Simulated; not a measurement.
# NiCl2: one candidate of a structure search

Where does this trial cell of NiCl2 go when cell and atoms are let free?

Computed with an electronic-structure code (DFT PBE, scalar-relativistic, plane waves, PAW, unless a step's input says otherwise).

## 1. The structure to begin with

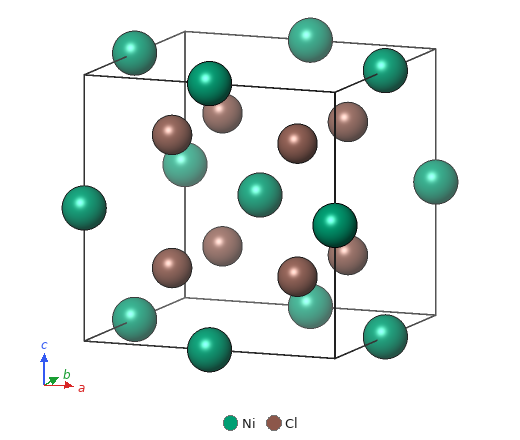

Start, viewed slightly off an axis; nickel teal, chlorine brown. The cell drawn here is the conventional one.

Coordinates:

```
CELL_PARAMETERS angstrom
0.00000 3.24447 3.24447
3.24447 0.00000 3.24447
3.24447 3.24447 0.00000
ATOMIC_POSITIONS crystal
Ni 0.50000 0.50000 0.50000
Cl 0.25000 0.25000 0.25000
Cl 0.75000 0.75000 0.75000
```

Recipe of the guess: random cell by space group and Wyckoff sites (Fm-3m, No. 225). Lengths come from tabulated atomic sizes and are only a guess.

## 2. A first look at the guess

input.yaml reads:

```yaml
crystal:
  lattice:
    - [0.0, 3.24447147, 3.24447147]
    - [3.24447147, 0.0, 3.24447147]
    - [3.24447147, 3.24447147, 0.0]
  atoms:
    - { symbol: Ni, position: [0.5, 0.5, 0.5], spin: 2.0 }
    - { symbol: Cl, position: [0.25, 0.25, 0.25] }
    - { symbol: Cl, position: [0.75, 0.75, 0.75] }
basis:
  ecutwfc: 420
kpoints:
  mp_grid: { grid: [4, 4, 4] }
hamiltonian:
  xc: pbe
scf:
  occupations: { method: gaussian, width: 0.1 }
  lower_state_search: "off"
output:
  forces: true
  stress: true
  eigenvalues: true
  populations: true
magnetization:
  spin_polarized: true
```

Started as:

```sh
$ dft run input.yaml --threads 1 --pin off --max-ram 2048MiB --backend cpu --events-out ev --progress --plain --runs-dir out
```

What it wrote, shortened:

```text
[...]
SCF converged after 13 iterations
an eigenvalue changed by more than its tolerance at an iteration that met the thresholds in force, so the SCF went on 1 time: the last check found none over its tolerance
Magnetization: 2.0000 μB (17.0000 up, 15.0000 down)
Absolute magnetization: 2.0594 μB (∫|ρ↑−ρ↓|, with the PAW one-centre terms)
Spin contamination: 0.0037 ħ² per cell (⟨S²⟩ above its minimum at these occupations)
Per-site moments (μB) at R_I (Å): [(1.450466787928939, 1.1590403198854595), (0.2672555392967141, 1.1590403198854597), (0.267255539296714, 1.1590403198854595)]
Free energy (F): -7998.584325 eV
[...]
E sigma→0 (E₀):  -7998.580225 eV
[...]
  atom   3  Cl     0.00000000    -0.00000000     0.00000000
[...]
--- Stress (GPa, compression-positive) ---
       -6.866018       0.000000       0.000000
        0.000000      -6.866018       0.000000
        0.000000       0.000000      -6.866018
  P = ⅓ Tr σ = -6.8660 GPa (-68.660 kbar)
--- Band table (eV; the first three rows and the last of 16) ---
  k-point 0 ↑: bands = ["-99.7488", "-60.1405", "-60.1405", "-60.1405", "-10.9048", "-9.4050", "0.3129", "0.3129", "0.3129", "2.4144", "2.4144", "2.7454", "2.7454", "2.7454", "2.8981", "2.8981", "2.8981", "6.1262", "10.0392", "10.0392", "10.0392"]
[...]
--- Löwdin populations: 3 sites ---
  site symbol       q [e]    m [muB]
     0     Ni     17.0608     1.4093
     1     Cl      7.4059     0.3027
     2     Cl      7.4059     0.3027
  spilling = 0.003985 (of n_electrons = 32.000000)
```

Run time: 2.2 s. Hardware: 1 thread of Intel Xeon Platinum 8488C (Sapphire Rapids), shared host; peak memory 0.44 GiB.

Site by site:

```
atom  moment in the atom's sphere (μB)  Löwdin electrons
 Ni1                              1.45             17.06
 Cl2                              0.27              7.41
 Cl3                              0.27              7.41
```

From the probe: pressure -6.9 GPa, largest force 0.00 eV/Å, gap on this mesh none (metal). A guess like this is first relaxed loosely on the coarse mesh.

## 3. A loose first relaxation

Edit input.yaml of step 2 so:

```diff
@@ -25 +25,6 @@
   spin_polarized: true
+relax:
+  adjacent_minimum: "off"
+  f_tol: 0.04
+  max_steps: 70
+  cell: { stress_tol: 0.4 }
```

Started as:

```sh
$ dft run input.yaml --threads 1 --pin off --max-ram 2048MiB --backend cpu --events-out ev --progress --plain --runs-dir out
```

What it wrote:

```text
Warning: RAYON_NUM_THREADS=1 ignored (pool sized by the plan → 1); use --threads N
Engine: dft, x86_64-unknown-linux-gnu
Pseudopotentials: kind: paw
Pseudopotential: Ni, paw, valence charge 18, recommended cutoff 420 eV (normal), Ni.paw
Pseudopotential: Cl, paw, valence charge 7, recommended cutoff 420 eV (normal), Cl.paw
Functional definition: PBE
  parameter kappa = 0.804
  parameter beta = 0.06672455060314922
  exchange = pbe_x(kappa = kappa, mu = beta*pi^2/3)
  correlation = pbe_c(beta = beta)
Crystal: 3 atoms, lattice volume = 68.306 Å³
Basis set: ecut = 420 eV, 1363 PW (Γ), exchange–correlation on 64×64×64 points (8 copies of the dense FFT grid, shifted against one another)
Bands: 21, of which v1, the nominal top of the filled ones, is band 16 counted from 1 (15 counted from 0)
Symmetry: 48 space group operations
Space group: Fm-3m (ITA 225), of the structure as read, at distance tolerance 4.1e-5 Å
Magnetic group: BNS 225.116 (UNI 1618), of the structure as read, at distance tolerance 4.1e-5 Å
k-points: 8 of 64
Non-local potential: Ni, projectors of the file, l = 0: 3, l = 1: 2, l = 2: 3, l = 3: 1
Non-local potential: Cl, projectors of the file, l = 0: 2, l = 1: 2, l = 2: 2
PAW form: soft (Blöchl's): semilocal exchange-correlation on the pseudo side does not see the compensation charge
PAW one-centre angular grid: Ni, 590 points (default); XC on 64 Gauss nodes
PAW one-centre angular grid: Cl, 110 points (default); XC on 64 Gauss nodes
Initial density: superposition of atomic densities (chi_scale 0.1, normalization cell, long waves kept (reshape's long-wave potential 0.01 eV rms))
Starting moments: Σ|m| = 2 μB on 1 of 3 sites
Initial wavefunctions: pseudopotential atomic-orbital guess
Functional: x = pbe(κ = 0.804, μ = 0.2195149727645171), c = pbe(β = 0.06672455060314922)
SCF iter   1: F=—  HF=-8010.772005 eV  |F-HF|=—  |Δ(HF+E_count)|=         —  Δρ=2.73e-1 (↑6.23e-2 ↓2.73e-1)  dr2=6.54e1  dr2_m=7.62e0  M=0.069 μB ∫|m|=0.089 μB  β_m=0.30  ethr=3.10e-3  ⟨swp⟩=4.7  Hψ=1441  notcnv=0
preconditioner: auto → none  [insulator: Δε(μ)=0.150 eV  Ē_g=11.305 eV  σ=0.100 eV  W_gap=0.68  n_scr=14 (ndim 8)  ℏωp=22.0 eV  f_vac=0.079  D(μ)=4.95/eV (n_scr^D=58)  ε∞_Penn≈4.8]
SCF iter   2: F=—  HF=-8009.576687 eV  |F-HF|=—  |Δ(HF+E_count)|=    1.20e0  Δρ=3.05e-1 (↑1.53e-1 ↓3.05e-1)  dr2=1.08e2  dr2_m=4.07e0  M=4.000 μB ∫|m|=4.031 μB  β_m=0.30  ethr=3.10e-3  ⟨swp⟩=4.3  Hψ=1032  notcnv=0  defer=9
preconditioner: auto → Kerker (q_TF=auto, 2.404 Å⁻¹)  [metal: Δε(μ)=0.028 eV  Ē_g=9.896 eV  σ=0.100 eV  W_gap=0.16  n_scr=14 (ndim 8)  ℏωp=22.0 eV  f_vac=0.088  D(μ)=4.23/eV (n_scr^D=50)]
spin=Collinear: Kerker preconditioning applied to the charge; magnetization (m = ρ↑ − ρ↓) channel mixes plain (no charge-response kernel on spin).
SCF iter   3: F=—  HF=-7998.472918 eV  |F-HF|=—  |Δ(HF+E_count)|=    1.11e1  Δρ=8.54e-2 (↑3.58e-2 ↓8.54e-2)  dr2=1.64e0  dr2_m=2.19e0  M=1.968 μB ∫|m|=1.977 μB  β_m=0.30  ethr=3.10e-3  ⟨swp⟩=3.9  Hψ=1053  notcnv=0  defer=3
Mixer restart at iter 3: flushing history
spin-set hold released at iteration 3 (the charge has settled, or the pull on large starting moments outlasts its swing): the magnetisation degrees of freedom join the quasi-Newton model from the next iteration; the mixer history was flushed
SCF iter   4: F=—  HF=-7998.517332 eV  |F-HF|=—  |Δ(HF+E_count)|=   4.44e-2  Δρ=3.20e-2 (↑3.20e-2 ↓2.65e-2)  dr2=2.32e-1  dr2_m=4.16e-1  M=2.000 μB ∫|m|=2.020 μB  β_m=0.37  ethr=3.10e-3  ⟨swp⟩=2.4  Hψ=589  notcnv=0
SCF iter   5: F=—  HF=-7998.582363 eV  |F-HF|=—  |Δ(HF+E_count)|=   6.50e-2  Δρ=4.62e-2 (↑1.40e-2 ↓4.62e-2)  dr2=7.07e-1  dr2_m=5.36e-1  M=2.000 μB ∫|m|=2.025 μB  β_m=0.52  ethr=7.26e-4  ⟨swp⟩=2.5  Hψ=734  notcnv=0
SCF iter   6: F=—  HF=-7998.578547 eV  |F-HF|=—  |Δ(HF+E_count)|=   3.82e-3  Δρ=6.42e-3 (↑2.36e-3 ↓6.42e-3)  dr2=3.55e-2  dr2_m=3.14e-3  M=2.000 μB ∫|m|=2.053 μB  β_m=0.76  ethr=7.26e-4  ⟨swp⟩=2.6  Hψ=547  notcnv=0
SCF iter   7: F=—  HF=-7998.583122 eV  |F-HF|=—  |Δ(HF+E_count)|=   4.58e-3  Δρ=3.41e-3 (↑7.71e-4 ↓3.41e-3)  dr2=9.62e-3  dr2_m=1.34e-3  M=2.000 μB ∫|m|=2.057 μB  β_m=0.88  ethr=1.11e-4  ⟨swp⟩=1.1  Hψ=459  notcnv=0
SCF iter   8: F=—  HF=-7998.583724 eV  |F-HF|=—  |Δ(HF+E_count)|=   6.02e-4  Δρ=1.07e-3 (↑3.15e-4 ↓1.07e-3)  dr2=1.33e-3  dr2_m=1.25e-4  M=2.000 μB ∫|m|=2.059 μB  β_m=0.94  ethr=3.01e-5  ⟨swp⟩=1.7  Hψ=381  notcnv=0
SCF iter   9: F=—  HF=-7998.584254 eV  |F-HF|=—  |Δ(HF+E_count)|=   5.30e-4  Δρ=6.06e-4 (↑2.93e-4 ↓6.06e-4)  dr2=4.79e-4  dr2_m=1.90e-5  M=2.000 μB ∫|m|=2.060 μB  β_m=0.80  ethr=4.15e-6  ⟨swp⟩=1.6  Hψ=346  notcnv=0
SCF iter  10: F=—  HF=-7998.584355 eV  |F-HF|=—  |Δ(HF+E_count)|=   1.01e-4  Δρ=6.45e-5 (↑6.45e-5 ↓5.43e-5)  dr2=8.41e-6  dr2_m=7.20e-7  M=2.000 μB ∫|m|=2.060 μB  β_m=0.90  ethr=1.50e-6  ⟨swp⟩=2.2  Hψ=473  notcnv=0
SCF iter  11: F=—  HF=-7998.584321 eV  |F-HF|=—  |Δ(HF+E_count)|=   3.38e-5  Δρ=3.93e-5 (↑2.28e-5 ↓3.93e-5)  dr2=2.41e-6  dr2_m=8.79e-8  M=2.000 μB ∫|m|=2.060 μB  β_m=0.95  ethr=2.63e-8  ⟨swp⟩=2.0  Hψ=502  notcnv=0
iter 12 did not close the SCF: its close was put off until two iterations running show no level that it waits for move by more than its bar (scf_convergence_deferred on its scf_iter line)
SCF iter  12: F=-7998.584325 eV  HF=-7998.584325 eV  |F-HF|=1.13e-7  |Δ(HF+E_count)|=   4.14e-6  Δρ=7.54e-6 (↑2.81e-6 ↓7.54e-6)  dr2=4.47e-8  dr2_m=8.82e-9  M=2.000 μB ∫|m|=2.060 μB  β_m=0.98  ethr=3.13e-10  ⟨swp⟩=4.3  Hψ=1656  notcnv=0
SCF iter  13: F=-7998.584325 eV  HF=-7998.584325 eV  |F-HF|=3.83e-9  |Δ(HF+E_count)|=   1.46e-7  Δρ=5.35e-7 (↑5.35e-7 ↓5.27e-7)  dr2=4.29e-10  dr2_m=5.14e-11  M=2.000 μB ∫|m|=2.060 μB  ethr=1.40e-10  ⟨swp⟩=2.1  Hψ=1075  notcnv=0
SCF 1 converged in 13 iterations: F = -7998.584325 eV  dr2 = 4.29e-10
relax step   1: F+E_penalty+E_count = -7998.58432530 eV  Δ(F+E_penalty+E_count) = +0.000e0 eV  max|allowed force component| = 2.159e-17 eV/Å  Δτ_max = 0.0000 Å  P = -6.866 GPa  Ω = 68.306 Å³  (13 SCF iters, dr2 threshold 1.00e-7 eV, accepted)
[... 19 lines left out ...]
relax step   2: F+E_penalty+E_count = -7998.86403644 eV  Δ(F+E_penalty+E_count) = -2.797e-1 eV  max|allowed force component| = 3.600e-17 eV/Å  Δτ_max = 0.0000 Å  P = -1.953 GPa  Ω = 59.019 Å³  energy of the carried Pulay correction = +1.138e-3 eV  (10 SCF iters, dr2 threshold 3.00e-7 eV, accepted)
[... 14 lines left out ...]
relax step   3: F+E_penalty+E_count = -7998.87517421 eV  Δ(F+E_penalty+E_count) = -1.114e-2 eV  max|allowed force component| = 3.701e-17 eV/Å  Δτ_max = 0.0000 Å  P = +0.962 GPa  Ω = 55.999 Å³  energy of the carried Pulay correction = +1.545e-3 eV  (8 SCF iters, dr2 threshold 3.00e-7 eV, accepted)
[... 11 lines left out ...]
relax step   4: F+E_penalty+E_count = -7998.87768707 eV  Δ(F+E_penalty+E_count) = -2.513e-3 eV  max|allowed force component| = 8.635e-17 eV/Å  Δτ_max = 0.0000 Å  P = -0.064 GPa  Ω = 56.961 Å³  energy of the carried Pulay correction = +1.413e-3 eV  (7 SCF iters, dr2 threshold 3.00e-7 eV, accepted)
[... 12 lines left out ...]
relax step   5: F+E_penalty+E_count = -7998.87555817 eV  Δ(F+E_penalty+E_count) = +2.129e-3 eV  max|allowed force component| = 1.985e-17 eV/Å  Δτ_max = 0.0000 Å  P = -0.052 GPa  Ω = 56.961 Å³  stress off target by 5.24e-2 GPa  SCF on the basis re-selected at this cell (its energy is not comparable with the rows above)  (7 SCF iters)
basis re-selected at this cell: Δ(F+E_penalty+E_count) = +2.129e-3 eV, ΔP = +0.012 GPa vs the last step (what re-selecting the basis moved, of the pressure what is left beyond the Pulay correction that the steps carried, after the strain that the cell walked since its last selection, with what the two solves' SCF thresholds leave and, on support functions, any second-order correction that the steps lacked; it is no measure of the basis error at this ecutwfc). The dense FFT grid was sized anew with the basis: this SCF ran on 30×30×30 points, the steps before it on 32×32×32, so part of this shift can come from that change (see relax.cell in the input reference). This SCF's stress stands 5.24e-2 GPa from its target on what of the cell is left free (relax.cell.stress_tol is 4.00e-1 GPa) and its largest allowed force component is 1.99e-17 eV/Å (relax.f_tol is 4.00e-2 eV/Å): within both
SCF converged after 7 iterations
Magnetization: 2.0000 μB (17.0000 up, 15.0000 down)
Absolute magnetization: 2.0629 μB (∫|ρ↑−ρ↓|, with the PAW one-centre terms)
Spin contamination: 0.0042 ħ² per cell (⟨S²⟩ above its minimum at these occupations)
Per-site moments (μB) at R_I (Å): [(1.4191277665514967, 1.0909448065884706), (0.27670974909823504, 1.090944806588471), (0.27670974909823465, 1.0909448065884706)]
Free energy (F): -7998.875558 eV
Harris-Foulkes:  -7998.875558 eV  (|F-HF|=2.73e-12)
Internal energy: -7998.872098 eV  (E = F + TS)
E sigma→0 (E₀):  -7998.873828 eV
Entropy (-TS):   -0.003460 eV (-1.153 meV/atom)
Fermi energy:    6.760778 eV
--- Per-component energies (eV) ---
  E_band       = -487.834422
  E_kinetic    = 598.666147
  E_local      = -5425.879702  (includes V_loc(G=0)·N_el)
  E_nonlocal   = 704.713253
  E_hartree    = 2257.531712
  E_xc         = -294.746859
  E_vxc        = -347.636650  (∫ρ·V_xc dr)
  E_paw        = -2956.047167  (= ΣΔE_a)
  E_vpaw       = -532.761484  (= ΣTr[D̂ρ^β])
  E_aug_tail   = 0.000717  (compensation charges beyond the density's cutoff)
  E_ewald      = -2883.110199
  E_smearing   = -0.003460  (= −TS)
  E_closure    = -0.000000  (closes the sum)
  Σ components = -7998.875558   (vs F -7998.875558, Δ=0.00e0)
--- Forces (eV/Å), atoms counted from 1 ---
  atom   1  Ni     0.00000000    -0.00000000     0.00000000
  atom   2  Cl     0.00000000     0.00000000     0.00000000
  atom   3  Cl     0.00000000    -0.00000000    -0.00000000
  max |Σ_I F_I| component: 1.85e-17 eV/Å
--- Stress (GPa, compression-positive) ---
       -0.052385      -0.000000      -0.000000
        0.000000      -0.052385       0.000000
       -0.000000      -0.000000      -0.052385
  P = ⅓ Tr σ = -0.0524 GPa (-0.524 kbar)
--- Band table (eV; the first three rows and the last of 16) ---
  k-point 0 ↑: bands = ["-97.4122", "-57.8028", "-57.8028", "-57.8028", "-9.6098", "-7.2808", "1.8017", "1.8017", "1.8017", "4.6537", "4.6537", "4.8477", "4.8477", "4.8477", "5.4072", "5.4072", "5.4072", "9.2510", "12.0147", "12.0147", "12.0147"]
  k-point 1 ↑: bands = ["-97.4122", "-57.8028", "-57.8028", "-57.8028", "-9.2797", "-7.6455", "2.0420", "2.0420", "2.2670", "3.4436", "3.9529", "3.9529", "4.7818", "4.7818", "5.0501", "5.5283", "5.5283", "10.5803", "12.9053", "13.0947", "13.0947"]
  k-point 2 ↑: bands = ["-97.4122", "-57.8028", "-57.8028", "-57.8028", "-8.5031", "-8.4465", "2.3403", "2.4750", "2.4750", "3.1246", "3.2651", "3.2651", "4.3987", "4.5804", "4.5804", "5.6154", "5.6154", "11.4410", "14.4646", "14.9126", "14.9126"]
  k-point 7 ↓: bands = ["-95.6919", "-56.1242", "-56.1242", "-56.1242", "-8.0651", "-8.0651", "0.8860", "1.3938", "3.3636", "3.3636", "4.8266", "5.5823", "5.6937", "6.0050", "6.4054", "6.4054", "7.3095", "11.0844", "13.7381", "15.4408", "15.4408"]
--- Relaxed structure (4 steps of the walk, 4 accepted, 1 SCFs on fresh bases) ---
  F+E_penalty+E_count = -7998.87555817 eV   max|allowed force component| = 1.985e-17 eV/Å   (the final SCF, on the basis selected at the relaxed cell)
  cell:  # Å, volume = 56.9606 Å³
    - [7.260905146876216e-34, 3.0538534679024387, 3.0538534679024387]
    - [3.0538534679024387, 5.732293537007539e-34, 3.0538534679024387]
    - [3.0538534679024387, 3.0538534679024387, -2.547686016447792e-35]
  atoms:
    - { symbol: Ni, position: [0.5, 0.5, 0.5] }
    - { symbol: Cl, position: [0.25, 0.25, 0.25] }
    - { symbol: Cl, position: [0.7499999999999999, 0.7499999999999999, 0.7499999999999999] }
--- Löwdin populations: 3 sites ---
  site symbol       q [e]    m [muB]
     0     Ni     17.0939     1.3662
     1     Cl      7.3741     0.3257
     2     Cl      7.3741     0.3257
  spilling = 0.004933 (of n_electrons = 32.000000)
```

Wall time 6.8 s (1 thread of Intel Xeon Platinum 8488C (Sapphire Rapids), shared host); peak memory 0.46 GiB.

Step by step:

```
step  energy from step 1 (eV/cell)  largest force component (eV/Å)  pressure (GPa)  volume (Å³)
   1                        0.0000                          0.0000           -6.87        68.31
   2                       -0.2797                          0.0000           -1.95        59.02
   3                       -0.2908                          0.0000            0.96        56.00
   4                       -0.2934                          0.0000           -0.06        56.96
   5                       -0.2912                          0.0000           -0.05        56.96
```

Step 1 is the start. Step 5 repeats the geometry before it on a plane-wave basis chosen anew for that cell, so its energy need not be comparable with the rows above.

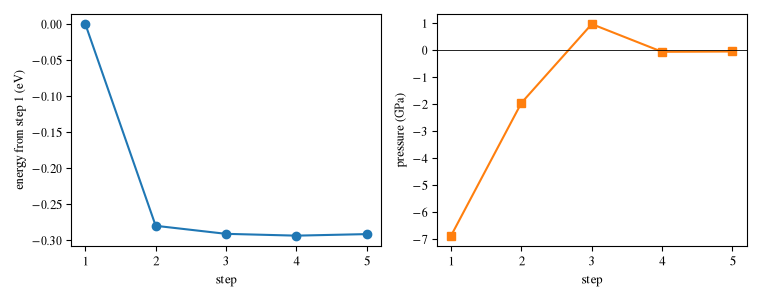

Energy and pressure along the relaxation.

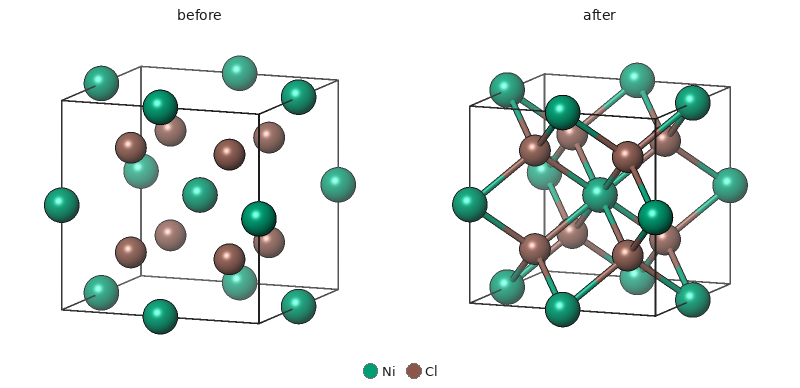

The structure before (left) and after (right) the relaxation, drawn at the same scale.

Lengths and angles in the start's conventional setting:

|  | before | after | change |
| --- | --- | --- | --- |
| a (Å) | 6.489 | 6.108 | -5.9 % |
| b (Å) | 6.489 | 6.108 | -5.9 % |
| c (Å) | 6.489 | 6.108 | -5.9 % |
| volume (Å³/atom) | 22.77 | 18.99 | -16.6 % |
| shortest distance (Å) | 2.810 | 2.645 | -5.9 % |
| space group (0.01 Å) | Fm-3m | Fm-3m | same |

Forces and stress were held to the start's 48 operations: a distortion of lower symmetry was not tested.

Per atom:

```
atom  moment in the atom's sphere (μB)  Löwdin electrons
 Ni1                              1.42             17.09
 Cl2                              0.28              7.37
 Cl3                              0.28              7.37
```

The Löwdin counts miss 0.16 of the 32 electrons, which the atomic orbitals do not span, so they are no charges.

(Continued in part 2 of 4.)
